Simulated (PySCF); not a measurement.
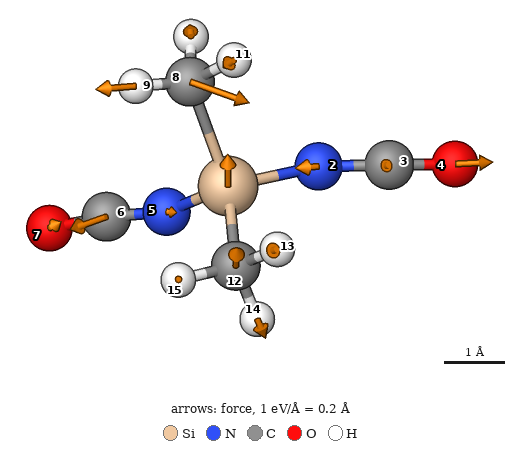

Starting geometry of C4H6N2O2Si with the computed forces as orange arrows. Style: ball-and-stick. Shown at a tilt.

The start comes from GFN2-xTB. Its atoms were then displaced at random by about 0.03 Å.

Computed with PBE0-D3(BJ)/def2-SVP geometry optimisation, gas phase in PySCF 2.14.0, density-fitted response routines. 

Q: What follows when this structure is relaxed?

A: It isn't relaxed: the largest force vector, on a C atom, is 5.38 eV/Å. The final displacements have little in common with the starting forces (cosine between the two patterns 0.10). Over 12 geometry steps the energy falls by 20.4 kcal/mol. The largest move after the best rigid fit is that of an O atom, 0.60 Å. By element the largest moves are O 0.60 Å, C 0.33 Å, H 0.22 Å, N 0.20 Å, Si 0.19 Å. Some distances before and after: C–Si 1.989 → 1.858 Å, C–H 1.015 → 1.101 Å, C–H 1.168 → 1.101 Å, N–Si 1.670 → 1.725 Å. Among the angles between lasting bonds that change: Si–N–C 154.7° → 176.8°, Si–N–C 158.2° → 177.6°, N–C–O 166.2° → 179.5°.

The PBE0-D3(BJ)/def2-SVP geometry optimisation behind this (15 atoms in its input) took 1.9 min (wall time) on one thread of Intel Xeon 6975P-C, with a peak memory of 0.64 GiB. The host was shared, so the time is rough.
